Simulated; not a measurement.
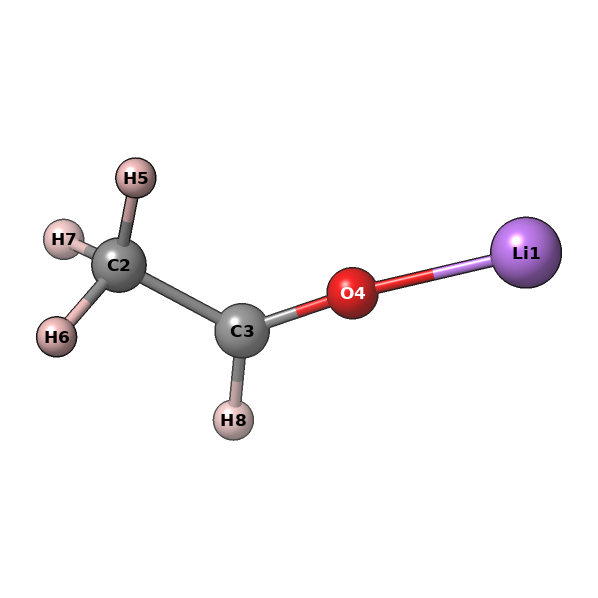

Source: calculation with the program.

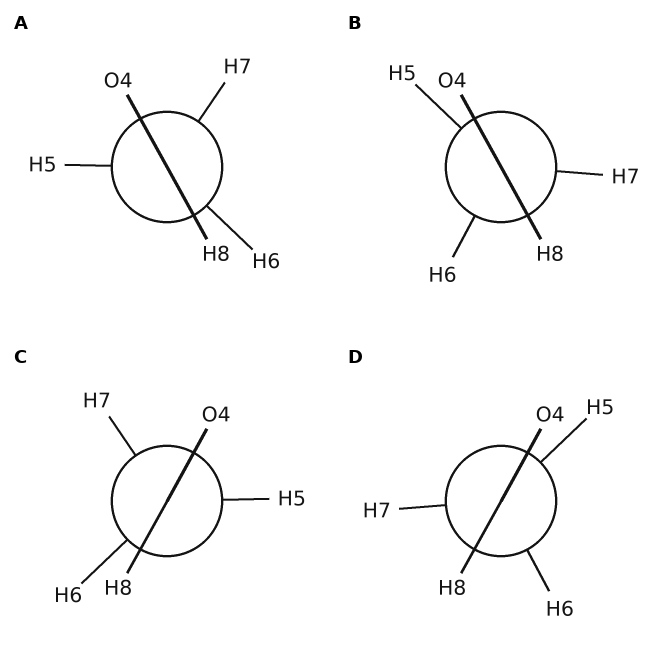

Distant atoms are faded towards the background colour. Bonds that would overlap in a projection are set slightly apart. The species has charge +1 and is a spin singlet. Geometry: a pair of rigid molecules at a changed separation.

Which Newman projection shows the view along C3–C2, with C3 in front?

B. The torsion angle O4–C3–C2–H5 is 0°, synperiplanar (eclipsed).

The PBE-D4/def2-TZVPPD run behind this (8 atoms in its input) took 1.5 s of wall time on 2 threads (processor not recorded). The program was a development build.
